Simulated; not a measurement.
**I(V) of Rh(100) / 1 layer LiF / Ir(100)**

Aim: the current through Rh(100) / 1 layer LiF / Ir(100) against voltage, with the density solved under bias.

Main program and level: unnamed code; plane-wave DFT, PBE+D3(BJ), PAW files; relaxation of a short slab with its lowest layers held; PAW set soft_1, in the first sound run; inputs show where later runs differ.

### Step 1. The starting structure

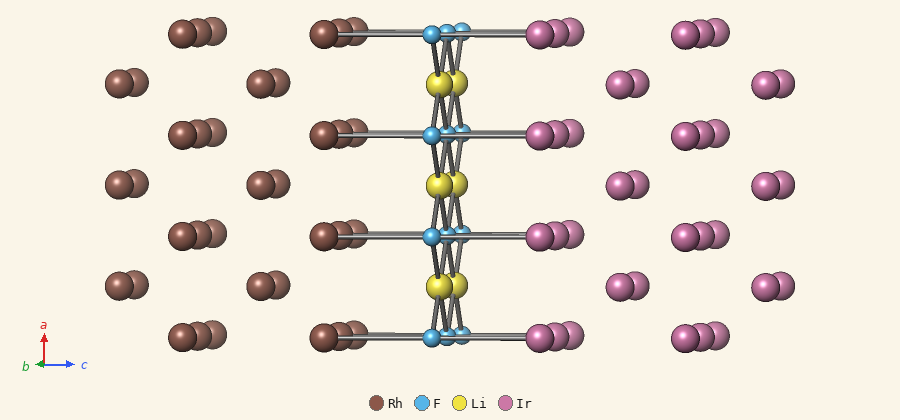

Start, viewed from the side, with the c axis across the page; rhodium brown, fluorine blue, lithium yellow, iridium pink. 3×2×1 cells are drawn. Some periodic images of atoms are drawn too.

The cell holds 10 atoms: 4 Rh, 1 F, 1 Li and 4 Ir. Its edges and angles: a = 2.689 Å, b = 2.689 Å, c = 32.374 Å, α = 90.0°, β = 90.0°, γ = 90.0°. It derives from LiF and Ir and Rh. Vacuum lies along c.

### Step 2. Relaxation of a short slab

The distances at the junction aren't known in advance. A short slab of four layers a side finds them cheaply; its lowest layers are held. D3(BJ) dispersion is added in case the barrier binds weakly; it also acts between the metal's atoms, where it tends to overbind.

input.yaml

```yaml
crystal:
  lattice:
    - [2.6891977995, 0.0, 0.0]
    - [0.0, 2.6891977995, 0.0]
    - [0.0, 0.0, 32.374214111]
  atoms:
    - { symbol: Rh, position: [0.5, 0.5, 0.1853326842] }
    - { symbol: Rh, position: [0.0, 0.0, 0.2440692451] }
    - { symbol: Rh, position: [0.5, 0.5, 0.3028058061] }
    - { symbol: Rh, position: [0.0, 0.0, 0.361542367] }
    - { symbol: F, position: [0.0, 0.0, 0.451119831] }
    - { symbol: Li, position: [0.5, 0.5, 0.451119831] }
    - { symbol: Ir, position: [0.0, 0.0, 0.5406972951] }
    - { symbol: Ir, position: [0.5, 0.5, 0.6011318546] }
    - { symbol: Ir, position: [0.0, 0.0, 0.6615664142] }
    - { symbol: Ir, position: [0.5, 0.5, 0.7220009737] }
kpoints:
  mp_grid: { grid: [9, 9, 1] }
hamiltonian:
  xc: pbe
  dispersion: d3bj
  pseudopotentials: { kind: paw, paw: { folder: soft_1 } }
scf:
  occupations: { method: fermi_dirac, width: 0.1 }
relax:
  f_tol: 0.03
  max_steps: 80
  constraints: [{ sites: [0, 1] }]
output:
  write_potential: true
  write_density: true
  volumetric_format: npy
```

Launch:

```console
> dft run input.yaml --threads 4 --pin off --max-ram 15360MiB --backend cpu --events-out ev --progress --plain --runs-dir out
```

Numbers of over 12 decimals in the logs are rounded to 6 here.

Output:

```text
Engine: dft, aarch64-unknown-linux-gnu
Pseudopotentials: kind: paw
Pseudopotential: Rh, paw, valence charge 17, recommended cutoff 420 eV (normal), soft_1/Rh.paw
Pseudopotential: F, paw, valence charge 7, recommended cutoff 420 eV (normal), soft_1/F.paw
Pseudopotential: Li, paw, valence charge 3, recommended cutoff 420 eV (normal), soft_1/Li.paw
Pseudopotential: Ir, paw, valence charge 17, recommended cutoff 420 eV (normal), soft_1/Ir.paw
Functional definition: PBE
  parameter kappa = 0.804
  parameter beta = 0.066725
  exchange = pbe_x(kappa = kappa, mu = beta*pi^2/3)
  correlation = pbe_c(beta = beta)
Crystal: 10 atoms, lattice volume = 234.123 Å³
Basis set: ecut = 420 eV, 4641 PW (Γ), exchange–correlation on 36×36×450 points (8 copies of the dense FFT grid, shifted against one another)
Bands: 88, of which v1, the nominal top of the filled ones, is band 73 counted from 1 (72 counted from 0)
Symmetry: 8 space group operations
Space group: P4mm (ITA 99), of the structure as read, at distance tolerance 6.2e-5 Å
k-points: 15 of 81
Non-local potential: Rh, projectors of the file, l = 0: 3, l = 1: 2, l = 2: 2, l = 3: 1
Non-local potential: F, projectors of the file, l = 0: 2, l = 1: 2, l = 2: 1
Non-local potential: Li, projectors of the file, l = 0: 3, l = 1: 2, l = 2: 1
Non-local potential: Ir, projectors of the file, l = 0: 3, l = 1: 2, l = 2: 2, l = 3: 1
PAW form: soft (Blöchl's): semilocal exchange-correlation on the pseudo side does not see the compensation charge
PAW one-centre angular grid: Rh, 590 points (default); XC on 64 Gauss nodes
PAW one-centre angular grid: F, 110 points (default); XC on 64 Gauss nodes
PAW one-centre angular grid: Li, 110 points (default); XC on 96 Gauss nodes
PAW one-centre angular grid: Ir, 590 points (default); XC on 64 Gauss nodes
Initial density: superposition of atomic densities (neutral atoms: chi_scale 0, normalization atom)
Initial wavefunctions: pseudopotential atomic-orbital guess
Functional: x = pbe(κ = 0.804, μ = 0.219515), c = pbe(β = 0.066725)
SCF iter   1: F=—  HF=-74379.715579 eV  |F-HF|=—  |Δ(HF+E_count)|=         —  Δρ=9.51e-2  dr2=3.79e2  ethr=3.10e-3  ⟨swp⟩=7.6  Hψ=5402  notcnv=0  defer=15
preconditioner: auto → LDOS  [metal: Δε(μ)=0.061 eV  Ē_g=6.568 eV  σ=0.100 eV  W_gap=0.15  n_scr=60 (ndim 8)  ℏωp=21.4 eV  f_vac=0.362  D(μ)=9.71/eV (n_scr^D=88)  β→1.0]
SCF iter   2: F=—  HF=-74378.972504 eV  |F-HF|=—  |Δ(HF+E_count)|=   7.43e-1  Δρ=9.67e-2  dr2=1.54e2  ethr=3.10e-3  ⟨swp⟩=3.4  Hψ=3488  notcnv=0  defer=22
SCF iter   3: F=—  HF=-74374.919734 eV  |F-HF|=—  |Δ(HF+E_count)|=    4.05e0  Δρ=8.56e-3  dr2=2.31e0  ethr=3.10e-3  ⟨swp⟩=2.6  Hψ=2861  notcnv=0  defer=28
SCF iter   4: F=—  HF=-74374.898712 eV  |F-HF|=—  |Δ(HF+E_count)|=   2.10e-2  Δρ=4.03e-3  dr2=1.00e-1  ethr=1.58e-3  ⟨swp⟩=2.1  Hψ=1834  notcnv=0  defer=27
SCF iter   5: F=—  HF=-74374.889833 eV  |F-HF|=—  |Δ(HF+E_count)|=   8.88e-3  Δρ=1.47e-3  dr2=8.64e-2  ethr=6.85e-5  ⟨swp⟩=2.0  Hψ=1987  notcnv=0  defer=27
SCF iter   6: F=—  HF=-74374.889762 eV  |F-HF|=—  |Δ(HF+E_count)|=   7.04e-5  Δρ=4.51e-4  dr2=4.17e-3  ethr=5.92e-5  ⟨swp⟩=1.4  Hψ=1538  notcnv=0  defer=25
SCF iter   7: F=—  HF=-74374.889671 eV  |F-HF|=—  |Δ(HF+E_count)|=   9.14e-5  Δρ=1.93e-4  dr2=2.78e-4  ethr=2.85e-6  ⟨swp⟩=1.9  Hψ=1746  notcnv=0  defer=25
SCF iter   8: F=—  HF=-74374.889719 eV  |F-HF|=—  |Δ(HF+E_count)|=   4.87e-5  Δρ=7.34e-5  dr2=2.32e-5  ethr=1.90e-7  ⟨swp⟩=2.1  Hψ=1946  notcnv=0  defer=25
SCF iter   9: F=-74374.889717 eV  HF=-74374.889719 eV  |F-HF|=2.24e-6  |Δ(HF+E_count)|=   3.22e-7  Δρ=2.71e-5  dr2=3.59e-6  ethr=1.54e-8  ⟨swp⟩=12.5  Hψ=11720  notcnv=0
SCF 1 converged in 9 iterations: F = -74374.889717 eV  dr2 = 3.59e-6
  Residual-converged pass: ⟨swp⟩=1.0  Hψ=1380  notcnv=0  max |occ|·‖R‖ = 7.0e-9 eV (tolerance 1.0e-8 eV)  dr2=3.59e-6  dr2_onsite=1.04e-7  max |Δocc| = 4.6e-11
  greatest PAW one-centre occupation: 1.000 electrons in one spin orbital (limit 2), on the Rh atom at site 2 (counted from 0), in its partial waves of l = 0
relax step   1: F+E_penalty+E_count = -74374.88971688 eV  Δ(F+E_penalty+E_count) = +0.000e0 eV  max|allowed force component| = 9.575e-1 eV/Å  Δτ_max = 0.0000 Å  (9 SCF iters, dr2 threshold 2.25e-5 eV, accepted)
Initial density: handed on by an earlier stage of this run
Initial wavefunctions: those handed on with the density
SCF iter   1: F=—  HF=-74374.988093 eV  |F-HF|=—  |Δ(HF+E_count)|=         —  Δρ=1.17e-2  dr2=7.68e0  ethr=3.10e-3  ⟨swp⟩=5.7  Hψ=3612  notcnv=0  defer=5
preconditioner: auto → LDOS  [metal: Δε(μ)=0.028 eV  Ē_g=6.793 eV  σ=0.100 eV  W_gap=0.07  n_scr=60 (ndim 8)  ℏωp=21.7 eV  f_vac=0.375  D(μ)=14.29/eV (n_scr^D=146)  β→1.0]
SCF iter   2: F=—  HF=-74374.956683 eV  |F-HF|=—  |Δ(HF+E_count)|=   3.14e-2  Δρ=4.12e-3  dr2=1.22e-1  ethr=3.10e-3  ⟨swp⟩=2.0  Hψ=1638  notcnv=0  defer=20
SCF iter   3: F=—  HF=-74374.940900 eV  |F-HF|=—  |Δ(HF+E_count)|=   1.58e-2  Δρ=2.25e-3  dr2=2.80e-2  ethr=8.37e-5  ⟨swp⟩=2.8  Hψ=2703  notcnv=0  defer=23
SCF iter   4: F=—  HF=-74374.933570 eV  |F-HF|=—  |Δ(HF+E_count)|=   7.33e-3  Δρ=5.39e-4  dr2=2.95e-3  ethr=1.92e-5  ⟨swp⟩=2.7  Hψ=2614  notcnv=0  defer=23
SCF iter   5: F=—  HF=-74374.933339 eV  |F-HF|=—  |Δ(HF+E_count)|=   2.30e-4  Δρ=2.13e-4  dr2=4.35e-4  ethr=2.02e-6  ⟨swp⟩=2.7  Hψ=2043  notcnv=0  defer=23
SCF iter   6: F=-74374.933337 eV  HF=-74374.933367 eV  |F-HF|=3.00e-5  |Δ(HF+E_count)|=   2.80e-5  Δρ=7.89e-5  dr2=4.23e-5  ethr=3.92e-8  ⟨swp⟩=12.1  Hψ=13150  notcnv=0
SCF 2 converged in 6 iterations: F = -74374.933337 eV  dr2 = 4.23e-5
relax step   2: F+E_penalty+E_count = -74374.93333739 eV  Δ(F+E_penalty+E_count) = -4.362e-2 eV  max|allowed force component| = 8.837e-1 eV/Å  Δτ_max = 0.1939 Å  (6 SCF iters, dr2 threshold 5.73e-5 eV, accepted)
iter 1 solved again at ethr=6.21e-4 eV; its pass at ethr=3.10e-3 eV (dr2=9.06e-1 eV) is discarded
SCF iter   1: F=—  HF=-74375.063061 eV  |F-HF|=—  |Δ(HF+E_count)|=         —  Δρ=1.06e-2  dr2=9.11e-1  ethr=6.21e-4  ⟨swp⟩=1.5  Hψ=5018  notcnv=0  defer=22
preconditioner: auto → LDOS  [metal: Δε(μ)=0.018 eV  Ē_g=6.719 eV  σ=0.100 eV  W_gap=0.05  n_scr=60 (ndim 8)  ℏωp=21.7 eV  f_vac=0.373  D(μ)=14.41/eV (n_scr^D=154)  β→1.0]
SCF iter   2: F=—  HF=-74375.034025 eV  |F-HF|=—  |Δ(HF+E_count)|=   2.90e-2  Δρ=3.86e-3  dr2=1.23e-1  ethr=6.21e-4  ⟨swp⟩=2.0  Hψ=2003  notcnv=0  defer=22
SCF iter   3: F=—  HF=-74375.028636 eV  |F-HF|=—  |Δ(HF+E_count)|=   5.39e-3  Δρ=2.92e-3  dr2=2.72e-2  ethr=8.42e-5  ⟨swp⟩=2.3  Hψ=2323  notcnv=0  defer=22
SCF iter   4: F=—  HF=-74375.021065 eV  |F-HF|=—  |Δ(HF+E_count)|=   7.57e-3  Δρ=5.90e-4  dr2=2.72e-3  ethr=1.86e-5  ⟨swp⟩=3.0  Hψ=2800  notcnv=0  defer=22
SCF iter   5: F=—  HF=-74375.020778 eV  |F-HF|=—  |Δ(HF+E_count)|=   2.87e-4  Δρ=2.44e-4  dr2=4.68e-4  ethr=1.86e-6  ⟨swp⟩=2.7  Hψ=2055  notcnv=0  defer=22
SCF iter   6: F=—  HF=-74375.020783 eV  |F-HF|=—  |Δ(HF+E_count)|=   5.26e-6  Δρ=9.96e-5  dr2=7.58e-5  ethr=3.21e-7  ⟨swp⟩=1.9  Hψ=1819  notcnv=0  defer=22
SCF iter   7: F=-74375.020778 eV  HF=-74375.020782 eV  |F-HF|=4.35e-6  |Δ(HF+E_count)|=   1.12e-6  Δρ=2.47e-5  dr2=5.27e-6  ethr=3.34e-8  ⟨swp⟩=13.1  Hψ=12958  notcnv=0
SCF 3 converged in 7 iterations: F = -74375.020778 eV  dr2 = 5.27e-6
  Residual-converged pass: ⟨swp⟩=1.1  Hψ=1381  notcnv=0  max |occ|·‖R‖ = 7.1e-9 eV (tolerance 1.0e-8 eV)  dr2=5.27e-6  dr2_onsite=6.73e-8  max |Δocc| = 4.9e-11
relax step   3: F+E_penalty+E_count = -74375.02077790 eV  Δ(F+E_penalty+E_count) = -8.744e-2 eV  max|allowed force component| = 2.013e-1 eV/Å  Δτ_max = 0.1903 Å  (7 SCF iters, dr2 threshold 4.88e-5 eV, accepted)
[... from here on, the SCF cycles and remarks between the steps are left out ...]
relax step   4: F+E_penalty+E_count = -74375.02382438 eV  Δ(F+E_penalty+E_count) = -3.046e-3 eV  max|allowed force component| = 2.001e-1 eV/Å  Δτ_max = 0.0134 Å  (5 SCF iters, dr2 threshold 2.53e-6 eV, accepted)
relax step   5: F+E_penalty+E_count = -74375.06941227 eV  Δ(F+E_penalty+E_count) = -4.559e-2 eV  max|allowed force component| = 1.785e-1 eV/Å  Δτ_max = 0.1947 Å  (8 SCF iters, dr2 threshold 2.50e-6 eV, accepted)
relax step   6: F+E_penalty+E_count = -74375.10328900 eV  Δ(F+E_penalty+E_count) = -3.388e-2 eV  max|allowed force component| = 9.771e-2 eV/Å  Δτ_max = 0.1947 Å  (7 SCF iters, dr2 threshold 2.53e-5 eV, accepted)
relax step   7: F+E_penalty+E_count = -74375.13227685 eV  Δ(F+E_penalty+E_count) = -2.899e-2 eV  max|allowed force component| = 9.800e-2 eV/Å  Δτ_max = 0.1971 Å  (8 SCF iters, dr2 threshold 2.86e-6 eV, accepted)
relax step   8: F+E_penalty+E_count = -74375.14640077 eV  Δ(F+E_penalty+E_count) = -1.412e-2 eV  max|allowed force component| = 2.312e-1 eV/Å  Δτ_max = 0.1950 Å  (8 SCF iters, dr2 threshold 2.88e-6 eV, accepted)
relax step   9: F+E_penalty+E_count = -74375.15038868 eV  Δ(F+E_penalty+E_count) = -3.988e-3 eV  max|allowed force component| = 9.353e-2 eV/Å  Δτ_max = 0.0348 Å  (5 SCF iters, dr2 threshold 5.34e-5 eV, accepted)
relax step  10: F+E_penalty+E_count = -74375.15142593 eV  Δ(F+E_penalty+E_count) = -1.037e-3 eV  max|allowed force component| = 1.183e-2 eV/Å  Δτ_max = 0.0166 Å  (6 SCF iters, dr2 threshold 1.43e-6 eV, accepted)
iter 1 solved again at ethr=7.19e-10 eV; its pass at ethr=3.10e-3 eV (dr2=1.05e-6 eV) is discarded
SCF iter   1: F=—  HF=-74375.151633 eV  |F-HF|=—  |Δ(HF+E_count)|=         —  Δρ=1.13e-5  dr2=1.05e-6  ethr=7.19e-10  ⟨swp⟩=1.8  Hψ=3249  notcnv=0  defer=28
preconditioner: auto → LDOS  [metal: Δε(μ)=0.013 eV  Ē_g=6.864 eV  σ=0.100 eV  W_gap=0.03  n_scr=60 (ndim 8)  ℏωp=21.7 eV  f_vac=0.388  D(μ)=13.81/eV (n_scr^D=124)  β→1.0]
SCF iter   2: F=—  HF=-74375.151426 eV  |F-HF|=—  |Δ(HF+E_count)|=   2.06e-4  Δρ=9.57e-6  dr2=4.97e-7  ethr=7.17e-10  ⟨swp⟩=2.5  Hψ=2385  notcnv=0  defer=28
SCF iter   3: F=—  HF=-74375.151426 eV  |F-HF|=—  |Δ(HF+E_count)|=   1.24e-8  Δρ=4.30e-6  dr2=1.70e-7  ethr=3.40e-10  ⟨swp⟩=2.3  Hψ=1803  notcnv=0  defer=28
SCF iter   4: F=-74375.151426 eV  HF=-74375.151426 eV  |F-HF|=3.59e-8  |Δ(HF+E_count)|=   1.94e-8  Δρ=2.55e-6  dr2=5.05e-8  ethr=6.85e-11  ⟨swp⟩=10.0  Hψ=9525  notcnv=0
SCF 11 converged in 4 iterations: F = -74375.151426 eV  dr2 = 5.05e-8
relax step  11: F+E_penalty+E_count = -74375.15142631 eV  Δ(F+E_penalty+E_count) = -3.879e-7 eV  max|allowed force component| = 1.188e-2 eV/Å  Δτ_max = 0.0000 Å  (4 SCF iters, accepted)
NSCF: frozen V_eff on 15 k-points
the band table was solved once a step of the walk had ended and its energy, with any forces and stress, was formed, with the checks that follow a solve (6423 applications of the Hamiltonian). They found nothing against the state; the energy, forces and stress were not computed again (output.eigenvalues in the input reference)
WARN: The input density's exchange-correlation potential varies sharply where the density is thin. Do not read a vacuum level from v_tot or v_xc, or from such a field of the output density. On a cell that repeats whose density bears no net charge and no dipole along the vacuum's axis use v_es (v_loc + v_h of the components); under efield.dipole_correction with no amplitude use v_es + v_field, which holds any external [...]
SCF converged after 4 iterations
Free energy (F): -74375.151426 eV
Harris-Foulkes:  -74375.151426 eV  (|F-HF|=3.59e-8)
Internal energy: -74374.711667 eV  (E = F + TS)
E sigma→0 (E₀):  -74374.931547 eV
Entropy (-TS):   -0.439759 eV (-43.976 meV/atom)
Fermi energy:    9.427597 eV
--- Per-component energies (eV) ---
  E_band       = -2697.245071
  E_kinetic    = 4520.645134
  E_local      = -242754.719031  (includes V_loc(G=0)·N_el)
  E_nonlocal   = 2025.208337
  E_hartree    = 119013.063509
  E_xc         = -1810.163464
  E_vxc        = -2144.460966  (∫ρ·V_xc dr)
  E_paw        = -51704.427327  (= ΣΔE_a)
  E_vpaw       = -2370.012510  (= ΣTr[D̂ρ^β])
  E_aug_tail   = 0.002615  (compensation charges beyond the density's cutoff)
  E_ewald      = 96340.421095
  E_disp       = -4.742536  (pairwise vdW)
  E_smearing   = -0.439759  (= −TS)
  E_closure    = -0.000000  (closes the sum)
  Σ components = -74375.151426   (vs F -74375.151426, Δ=0.00e0)
--- Forces (eV/Å), atoms counted from 1 ---
  atom   1  Rh     0.00000000     0.00000000     0.39841072
  atom   2  Rh     0.00000000     0.00000000    -0.39952576
  atom   3  Rh     0.00000000     0.00000000     0.00086784
  atom   4  Rh    -0.00000000     0.00000000     0.00316115
  atom   5  F      0.00000000     0.00000000    -0.00431451
  atom   6  Li    -0.00000000     0.00000000     0.00299547
  atom   7  Ir     0.00000000     0.00000000     0.01188134
  atom   8  Ir     0.00000000     0.00000000    -0.00280246
  atom   9  Ir    -0.00000000     0.00000000    -0.01017451
  atom  10  Ir     0.00000000     0.00000000    -0.00041123
  max |Σ_I F_I| component: 8.80e-5 eV/Å
--- Band table (eV; the first three rows and the last of 15) ---
  k-point 0: bands = [... 69 lower, 9.1944, 9.2133, 9.2133, 9.2316, 9.3416, 9.3416, 9.4052, 9.8366, ... 11 higher]
  k-point 1: bands = [... 69 lower, 8.5664, 8.6729, 8.6844, 8.9954, 9.1778, 9.5337, 9.5716, 9.7875, ... 11 higher]
  k-point 2: bands = [... 69 lower, 8.4006, 8.4132, 8.6357, 9.0040, 9.2107, 9.3389, 9.3540, 9.4335, ... 11 higher]
  k-point 14: bands = [... 69 lower, 9.9987, 10.2108, 10.3117, 10.5563, 10.7145, 10.7332, 11.1963, 11.3966, ... 11 higher]
--- Relaxed structure (11 steps of the walk, 11 accepted, 0 SCFs on fresh bases) ---
  F+E_penalty+E_count = -74375.15142631 eV   max|allowed force component| = 1.188e-2 eV/Å
  atoms:
    - { symbol: Rh, position: [0.5, 0.5, 0.1853326842] }
    - { symbol: Rh, position: [0.0, 0.0, 0.2440692451] }
    - { symbol: Rh, position: [0.5, 0.5, 0.302743] }
    - { symbol: Rh, position: [0, 0.0, 0.360050] }
    - { symbol: F, position: [0, 0.0, 0.430466] }
    - { symbol: Li, position: [0.5, 0.5, 0.444440] }
    - { symbol: Ir, position: [0, 0.0, 0.521536] }
    - { symbol: Ir, position: [0.5, 0.5, 0.578941] }
    - { symbol: Ir, position: [0, 0.0, 0.640145] }
    - { symbol: Ir, position: [0.5, 0.5, 0.697396] }
```

Wall time 93 s (4 threads of Arm Neoverse V1, shared host); peak memory 0.87 GiB.

This run has no spin polarisation, although Ir and Rh can carry a moment.

Relaxation path:

| step | energy less that of the first step (eV) | largest force component (eV/Å) |
| --- | --- | --- |
| 1 | 0.0000 | 0.9575 |
| 2 | -0.0436 | 0.8837 |
| 3 | -0.1311 | 0.2013 |
| 4 | -0.1341 | 0.2001 |
| 5 | -0.1797 | 0.1785 |
| 6 | -0.2136 | 0.0977 |
| 7 | -0.2426 | 0.0980 |
| 8 | -0.2567 | 0.2312 |
| 9 | -0.2607 | 0.0935 |
| 10 | -0.2617 | 0.0118 |
| 11 | -0.2617 | 0.0119 |

The run keeps the 8 symmetry operations that it works with, so distortions that break them were not tested.

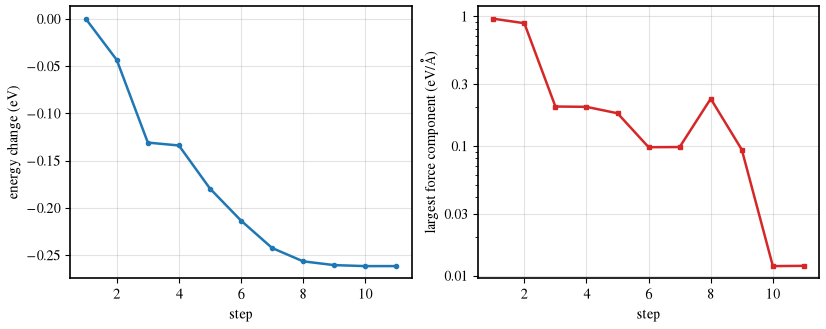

Energy and largest force along the relaxation.

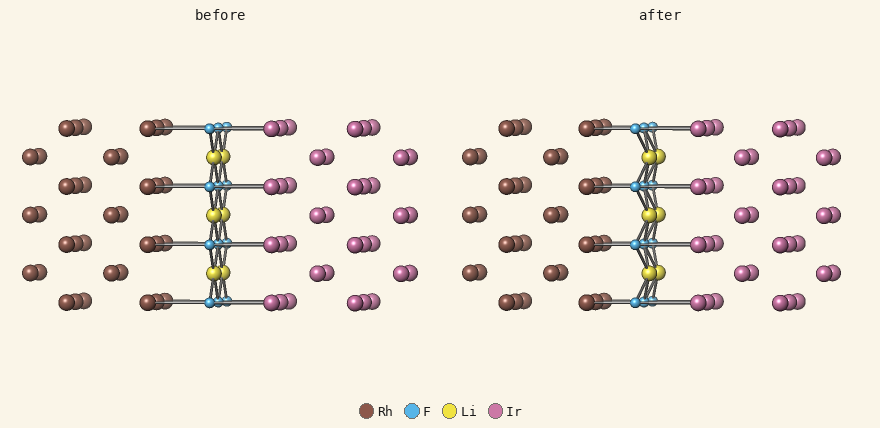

The structure before and after the relaxation, drawn at the same scale.

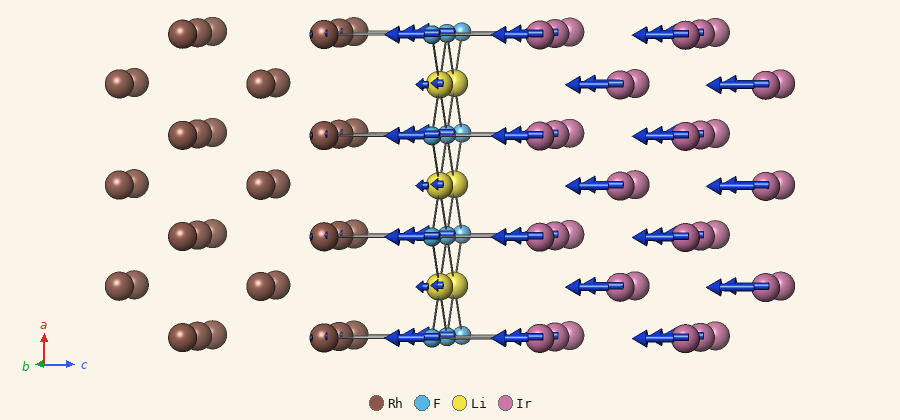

Displacements in the relaxation, exaggerated; the longest in the cell stands for 0.80 Å. 3×2×1 cells are drawn. Some periodic images of atoms are drawn too.

The atoms that moved most (Å):

```csv
atom,dx,dy,dz,length
Ir10,0.000,0.000,-0.797,0.797
Ir8,0.000,0.000,-0.718,0.718
Ir9,0.000,0.000,-0.694,0.694
F5,0.000,0.000,-0.669,0.669
Ir7,0.000,0.000,-0.620,0.620
Li6,0.000,0.000,-0.216,0.216
Rh4,0.000,0.000,-0.048,0.048
```

This step gave:

| Quantity | Value |
| --- | --- |
| free energy | -74375.1514 eV |
| energy at zero smearing | -74374.9315 eV |
| Fermi energy | 9.428 eV |

One spacing between layers goes from 2.90 Å at the start to 2.28 Å. The largest force component on a free atom ends at 0.012 eV/Å, under the tolerance of 0.03, after 11 steps.

(Part 1 of 2 ends here.)

[Logs are printed without paths, hosts, clocks, repeated set-up lines and the standing remarks that a program may print on its own settings, such as how far it seeks lower states.]

[Hosts, paths, dates, database ids (printed as entryN), source tags and the programs' standing remarks are cut or masked in the printed files.]
